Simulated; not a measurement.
**Geometry relaxation, with input and output: MoHCS2 (part 1 of 3)**

- system: MoHCS2 (slab, 5 atoms in the cell)
- method: DFT PBE+D3(BJ), scalar-relativistic, plane waves, PAW, PAW set soft_1, spin-polarised

The input holds or restrains some coordinates. Forces given for the steps count only the free coordinates.

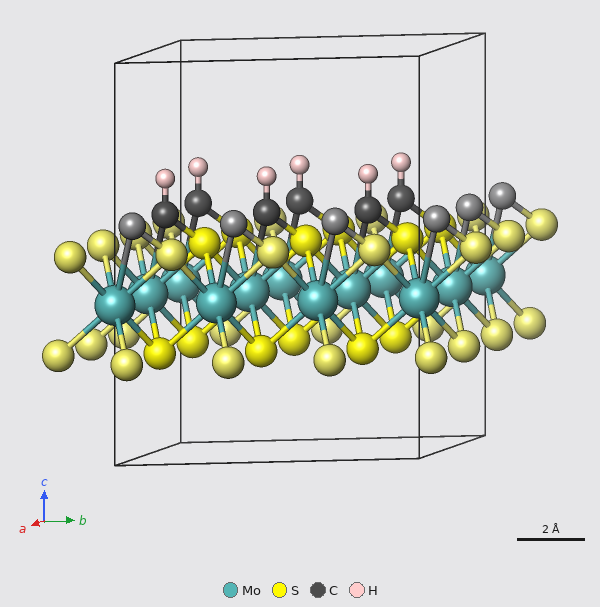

Fig. 1: The input geometry (ball-and-stick view of the 2 × 3 repeat of the cell, with the vacuum cut short, seen slightly off an axis; neighbours outside the cell are drawn fainter). An atom can appear more than once, as a periodic image.

### The input
```yaml
crystal:
  lattice:
    - [3.1348192811, 0.0, 0.0]
    - [-1.5674096405, 2.7148331337, 0.0]
    - [0.0, 0.0, 19.8189729813]
  atoms:
    - { symbol: Mo, position: [0.0, 0.0, 0.2830361844] }
    - { symbol: S, position: [0.3333333333, 0.6666666667, 0.3642455635] }
    - { symbol: S, position: [0.6666666667, 0.3333333333, 0.2018268052] }
    - { symbol: C, position: [0.5, 1.3333333333, 0.412477027], spin: 1.0 }
    - { symbol: H, position: [0.5, 1.3333333333, 0.4679793984] }
basis:
  ecutwfc: 420
kpoints:
  mp_grid: { grid: [9, 9, 1] }
hamiltonian:
  xc: pbe
  pseudopotentials: { kind: paw, paw: { folder: soft_1 } }
  dispersion: d3bj
scf:
  occupations: { method: gaussian, width: 0.1 }
output:
  forces: true
  eigenvalues: true
  populations: true
  write_density: true
  write_potential: true
  elf: true
  volumetric_format: npy
magnetization:
  spin_polarized: true
relax:
  adjacent_minimum: "off"
  f_tol: 0.025
  max_steps: 16
  constraints: [{ sites: [0, 1, 2] }, { sites: [3, 4], fix: xy }]
efield:
  axis: 3
  dipole_correction: true
  ramp_width: 0.04
```

Run on 1 thread of Arm Neoverse V2, 24 GiB of memory available, shared host.

Launched with:
```bash
dft run input.yaml --threads 1 --pin off --max-ram 3072MiB --backend cpu --events-out ev --progress --plain --runs-dir out
```

### What the program printed
```
Engine: dft, aarch64-unknown-linux-gnu
Pseudopotentials: kind: paw
Pseudopotential: Mo, paw, valence charge 14, recommended cutoff 420 eV (normal), [file]
Pseudopotential: S, paw, valence charge 6, recommended cutoff 420 eV (normal), [file]
Pseudopotential: C, paw, valence charge 4, recommended cutoff 420 eV (normal), [file]
Pseudopotential: H, paw, valence charge 1, recommended cutoff 420 eV (normal), [file]
Functional definition: PBE
  parameter kappa = 0.804
  parameter beta = 0.06672455060314922
  exchange = pbe_x(kappa = kappa, mu = beta*pi^2/3)
  correlation = pbe_c(beta = beta)
Crystal: 5 atoms, lattice volume = 168.670 Å³
Basis set: ecut = 420 eV, 3271 PW (Γ), exchange–correlation on 48×48×270 points (8 copies of the dense FFT grid, shifted against one another)
Bands: 21, of which v1, the nominal top of the filled ones, is band 16 counted from 1 (15 counted from 0)
Symmetry: 1 space group operations
k-points: 41 of 81 (time reversal used)
Non-local potential: Mo, projectors of the file, l = 0: 3, l = 1: 2, l = 2: 2, l = 3: 1
Non-local potential: S, projectors of the file, l = 0: 2, l = 1: 2, l = 2: 1
Non-local potential: C, projectors of the file, l = 0: 2, l = 1: 2, l = 2: 1
Non-local potential: H, projectors of the file, l = 0: 2, l = 1: 1
PAW form: soft (Blöchl's): semilocal exchange-correlation on the pseudo side does not see the compensation charge
PAW one-centre angular grid: Mo, 590 points (default); XC on 64 Gauss nodes
PAW one-centre angular grid: S, 110 points (default); XC on 64 Gauss nodes
PAW one-centre angular grid: C, 110 points (default); XC on 64 Gauss nodes
PAW one-centre angular grid: H, 110 points (default); XC on 64 Gauss nodes
Initial density: superposition of atomic densities (neutral atoms: chi_scale 0, normalization atom)
Starting moments: Σ|m| = 1 μB on 1 of 5 sites
Initial wavefunctions: pseudopotential atomic-orbital guess
Functional: x = pbe(κ = 0.804, μ = 0.2195149727645171), c = pbe(β = 0.06672455060314922)
SCF iter   1: F=—  HF=-7022.828055 eV  |F-HF|=—  |Δ(HF+E_count)|=         —  Δρ=2.89e-2 (↑2.34e-2 ↓2.89e-2)  dr2=6.52e0  dr2_m=9.33e-2  M=0.572 μB ∫|m|=0.600 μB  β_m=0.70  ethr=3.10e-3  p=0.000 e·Å  D=4.93e-7 V/Å  ΔV_dip=-0.00 eV  dr2_dipole=8.46e-1  V_vac-E_F(+/−)=5.32/5.32 eV  ⟨swp⟩=10.9  Hψ=12926  notcnv=0
Mixer restart at iter 1: flushing history
efield: sawtooth ramp at fractional position 0.8149 (placed from the atoms, in the widest stretch of the axis that holds none; the zero of the levels goes with the place), width 0.0400; the density the first Hamiltonian is built on has a dipole p = 0.000 e·Å; the dipole correction subtracts the counter field D = 4.93e-7 V/Å, which shifts the + side's vacuum level by -0.00 eV against the − side's; the planar-averaged density in the ramp window peaks in size at 1.8e-6 e/Å³
preconditioner: auto → LDOS  [metal: Δε(μ)=0.048 eV  Ē_g=9.858 eV  σ=0.100 eV  W_gap=0.26  n_scr=12 (ndim 8)  ℏωp=13.7 eV  f_vac=0.585  D(μ)=2.03/eV (n_scr^D=8)]
spin=Collinear: LDOS preconditioning applied to the charge; magnetization (m = ρ↑ − ρ↓) channel mixes plain (no charge-response kernel on spin).
SCF iter   2: F=—  HF=-7024.146960 eV  |F-HF|=—  |Δ(HF+E_count)|=    1.32e0  Δρ=1.63e-2 (↑1.46e-2 ↓1.63e-2)  dr2=2.13e0  dr2_m=1.86e-2  M=0.556 μB ∫|m|=0.579 μB  β_m=0.46  ethr=3.10e-3  p=0.033 e·Å  D=3.51e-2 V/Å  ΔV_dip=-0.70 eV  dr2_dipole=3.16e-1  V_vac-E_F(+/−)=4.58/5.27 eV  ⟨swp⟩=2.9  Hψ=3775  notcnv=0  defer=70
density mixer auto → msr1: a metal under ldos (density of states about μ 1.22 of a free-electron gas's, 12 screened modes)
SCF iter   3: F=—  HF=-7025.435083 eV  |F-HF|=—  |Δ(HF+E_count)|=    1.29e0  Δρ=6.99e-3 (↑6.99e-3 ↓5.51e-3)  dr2=2.07e-1  dr2_m=4.00e-3  M=0.422 μB ∫|m|=0.449 μB  β_m=0.63  ethr=3.10e-3  p=0.083 e·Å  D=8.86e-2 V/Å  ΔV_dip=-1.76 eV  dr2_dipole=4.77e-3  V_vac-E_F(+/−)=3.58/5.34 eV  ⟨swp⟩=3.6  Hψ=3567  notcnv=0  defer=70
SCF iter   4: F=—  HF=-7025.454091 eV  |F-HF|=—  |Δ(HF+E_count)|=         —  Δρ=3.77e-3 (↑3.77e-3 ↓2.05e-3)  dr2=3.22e-2  dr2_m=6.48e-3  M=0.265 μB ∫|m|=0.290 μB  β_m=0.63  ethr=6.68e-4  p=0.088 e·Å  D=9.41e-2 V/Å  ΔV_dip=-1.86 eV  dr2_dipole=1.74e-3  V_vac-E_F(+/−)=3.38/5.24 eV  ⟨swp⟩=2.6  Hψ=3234  notcnv=0  defer=67
SCF iter   5: F=—  HF=-7025.452072 eV  |F-HF|=—  |Δ(HF+E_count)|=   2.02e-3  Δρ=2.01e-3 (↑2.01e-3 ↓1.29e-3)  dr2=3.70e-3  dr2_m=3.34e-3  M=0.199 μB ∫|m|=0.220 μB  β_m=0.82  ethr=1.04e-4  p=0.095 e·Å  D=1.01e-1 V/Å  ΔV_dip=-2.01 eV  dr2_dipole=2.13e-6  V_vac-E_F(+/−)=3.28/5.29 eV  ⟨swp⟩=2.2  Hψ=2642  notcnv=0  defer=66
SCF iter   6: F=—  HF=-7025.457723 eV  |F-HF|=—  |Δ(HF+E_count)|=   5.65e-3  Δρ=9.24e-4 (↑8.77e-4 ↓9.24e-4)  dr2=2.38e-4  dr2_m=1.22e-3  M=0.114 μB ∫|m|=0.128 μB  β_m=0.91  ethr=1.19e-5  p=0.097 e·Å  D=1.04e-1 V/Å  ΔV_dip=-2.06 eV  dr2_dipole=2.31e-6  V_vac-E_F(+/−)=3.22/5.28 eV  ⟨swp⟩=2.2  Hψ=3003  notcnv=0  defer=66
SCF iter   7: F=—  HF=-7025.459008 eV  |F-HF|=—  |Δ(HF+E_count)|=   1.29e-3  Δρ=4.78e-4 (↑4.66e-4 ↓4.78e-4)  dr2=2.81e-4  dr2_m=3.04e-4  M=0.056 μB ∫|m|=0.064 μB  β_m=0.95  ethr=7.69e-7  p=0.099 e·Å  D=1.06e-1 V/Å  ΔV_dip=-2.10 eV  dr2_dipole=9.29e-6  V_vac-E_F(+/−)=3.20/5.31 eV  ⟨swp⟩=3.1  Hψ=3892  notcnv=0  defer=66
SCF iter   8: F=—  HF=-7025.459373 eV  |F-HF|=—  |Δ(HF+E_count)|=   3.65e-4  Δρ=1.95e-4 (↑1.95e-4 ↓1.59e-4)  dr2=1.70e-4  dr2_m=2.69e-5  M=0.017 μB ∫|m|=0.020 μB  β_m=0.89  ethr=7.69e-7  p=0.098 e·Å  D=1.05e-1 V/Å  ΔV_dip=-2.08 eV  dr2_dipole=5.34e-7  V_vac-E_F(+/−)=3.21/5.28 eV  ⟨swp⟩=3.4  Hψ=3862  notcnv=0  defer=66
SCF iter   9: F=—  HF=-7025.459373 eV  |F-HF|=—  |Δ(HF+E_count)|=   6.88e-8  Δρ=4.69e-5 (↑4.66e-5 ↓4.69e-5)  dr2=6.35e-6  dr2_m=2.27e-6  M=0.004 μB ∫|m|=0.005 μB  β_m=0.93  ethr=5.50e-7  p=0.098 e·Å  D=1.05e-1 V/Å  ΔV_dip=-2.08 eV  dr2_dipole=5.15e-8  V_vac-E_F(+/−)=3.21/5.29 eV  ⟨swp⟩=2.6  Hψ=3315  notcnv=0  defer=66
SCF iter  10: F=—  HF=-7025.459377 eV  |F-HF|=—  |Δ(HF+E_count)|=   4.43e-6  Δρ=2.32e-5 (↑2.32e-5 ↓2.00e-5)  dr2=1.75e-6  dr2_m=3.76e-7  M=0.001 μB ∫|m|=0.002 μB  β_m=0.86  ethr=2.05e-8  p=0.098 e·Å  D=1.05e-1 V/Å  ΔV_dip=-2.08 eV  dr2_dipole=4.83e-8  V_vac-E_F(+/−)=3.21/5.29 eV  ⟨swp⟩=2.9  Hψ=3713  notcnv=0  defer=66
SCF iter  11: F=—  HF=-7025.459377 eV  |F-HF|=—  |Δ(HF+E_count)|=   2.54e-7  Δρ=8.36e-6 (↑7.67e-6 ↓8.36e-6)  dr2=8.25e-8  dr2_m=8.99e-8  M=0.000 μB ∫|m|=0.001 μB  β_m=0.93  ethr=5.65e-9  p=0.098 e·Å  D=1.05e-1 V/Å  ΔV_dip=-2.08 eV  dr2_dipole=1.50e-8  V_vac-E_F(+/−)=3.21/5.29 eV  ⟨swp⟩=2.0  Hψ=2944  notcnv=0  defer=66
SCF iter  12: F=—  HF=-7025.459377 eV  |F-HF|=—  |Δ(HF+E_count)|=   1.35e-7  Δρ=3.43e-6 (↑3.43e-6 ↓3.39e-6)  dr2=3.67e-8  dr2_m=1.26e-8  M=0.000 μB ∫|m|=0.000 μB  β_m=0.93  ethr=2.66e-10  p=0.098 e·Å  D=1.05e-1 V/Å  ΔV_dip=-2.08 eV  dr2_dipole=3.92e-9  V_vac-E_F(+/−)=3.21/5.29 eV  ⟨swp⟩=2.9  Hψ=3681  notcnv=0  defer=66
SCF iter  13: F=-7025.459377 eV  HF=-7025.459377 eV  |F-HF|=3.26e-9  |Δ(HF+E_count)|=   2.60e-8  Δρ=1.27e-6 (↑1.27e-6 ↓1.08e-6)  dr2=3.05e-9  dr2_m=1.54e-9  M=0.000 μB ∫|m|=0.000 μB  ethr=1.18e-10  p=0.098 e·Å  D=1.05e-1 V/Å  ΔV_dip=-2.08 eV  dr2_dipole=1.07e-10  V_vac-E_F(+/−)=3.21/5.29 eV  ⟨swp⟩=15.7  Hψ=15610  notcnv=0
WARN: the starting moments were not kept: the SCF closed with an absolute magnetisation of 1.0e-4 μB, where they sum to 1 μB in size (1 site). That is at most 0.1 of that sum. Measured as dr2_m measures the in/out step, that magnetisation stands 1.7e-9 eV from none, at or under the dr2_threshold of 1.6e-5 eV: it is no larger than a step whose dr2_m would equal this threshold. The system may hold no moment; this SCF shows only that its start led to no more than that. To try another start: raise the starting moments (crystal.atoms[].spin, magnetization.per_species, magnetization.initial_magnetization, or on a non-collinear deck that types none of these the spinor_matrix: blocks that start its atoms; where the total moment is fixed, keep their sum and leave initial_magnetization as it is; typed ones take the place of any that the run laid by itself, positive ones on a crystal's lanthanoids without a Hubbard term where scf.initial_density.shell_occupations: [] is typed) or, if the notice of its spin-set hold's release reads "site moments contracting" or "site moments show no strong build", lengthen the hold (scf.mixing.spin_hold: { on: { confirm: 4 } }). Each may lead to a state that holds a moment. A second SCF, from the converged charge density, with the starting moments and any scf.initial_density.shell_occupations laid on it anew, would have followed, and was not run: the deck does not ask for one (magnetization.retry_lost_moments is false, the default). To let it run, set magnetization.retry_lost_moments: true and run the deck again, where that key's refused combinations let it; where memory then withholds it, that run's warning says so.
SCF 1 converged in 13 iterations: F = -7025.459377 eV  dr2 = 3.05e-9
  greatest PAW one-centre occupation: 0.999 electrons in one spin orbital (limit 2), on the Mo atom at site 0 (counted from 0), in its partial waves of l = 0
relax step   1: F+E_penalty+E_count = -7025.45937744 eV  Δ(F+E_penalty+E_count) = +0.000e0 eV  max|allowed force component| = 1.231e0 eV/Å  Δτ_max = 0.0000 Å  (13 SCF iters, dr2 threshold 1.56e-5 eV, accepted)
Initial density: handed on by an earlier stage of this run
Starting moments: Σ|m| = 1 μB on 1 of 5 sites; this step starts from the density that it was given
Initial wavefunctions: those handed on with the density
iter 1 solved again at ethr=1.10e-4 eV; its pass at ethr=3.10e-3 eV (dr2=3.40e-2 eV) is discarded
```

Timing: the PBE+D3(BJ) relaxation behind this (5 atoms in its input) took 4.2 min on one thread of Arm Neoverse V2. The machine was shared, so the time is rough. The program was a development build.
